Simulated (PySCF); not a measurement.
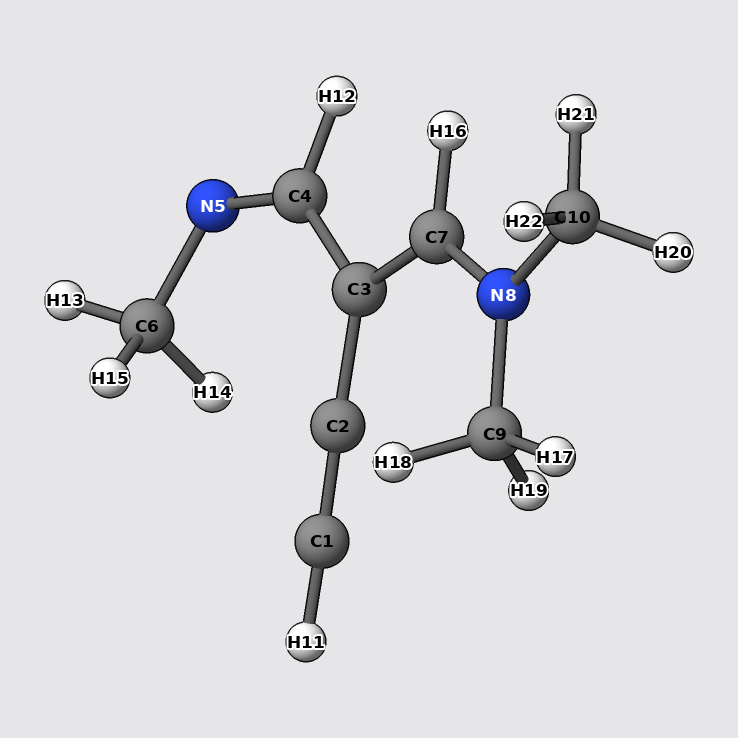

The questions are on Hirshfeld charges. Computed geometry: GFN2-xTB optimisation. No frequency run is at hand to confirm it as a minimum. Properties computed with PBE0/pcSseg-1, gas phase (PySCF 2.14.0).

Q: Which atom carries the highest charge (most positive or least negative)?

A: H11 (0.09 e).

Q: And the lowest?

A: N5 (−0.18 e).

Give the Hirshfeld charges atom by atom.

```
atom  value (e)
  C1      −0.12
  C2      −0.04
  C3      −0.06
  C4       0.01
  N5      −0.18
  C6      −0.09
  C7       0.03
  N8      −0.02
  C9      −0.06
 C10      −0.05
 H11       0.09
 H12       0.03
 H13       0.04
 H14       0.04
 H15       0.03
 H16       0.06
 H17       0.05
 H18       0.04
 H19       0.04
 H20       0.05
 H21       0.06
 H22       0.05
```

Run time: the PBE0/pcSseg-1 NMR shielding run behind this (22 atoms in its input) took 96 s (wall time) on one thread (processor not recorded).
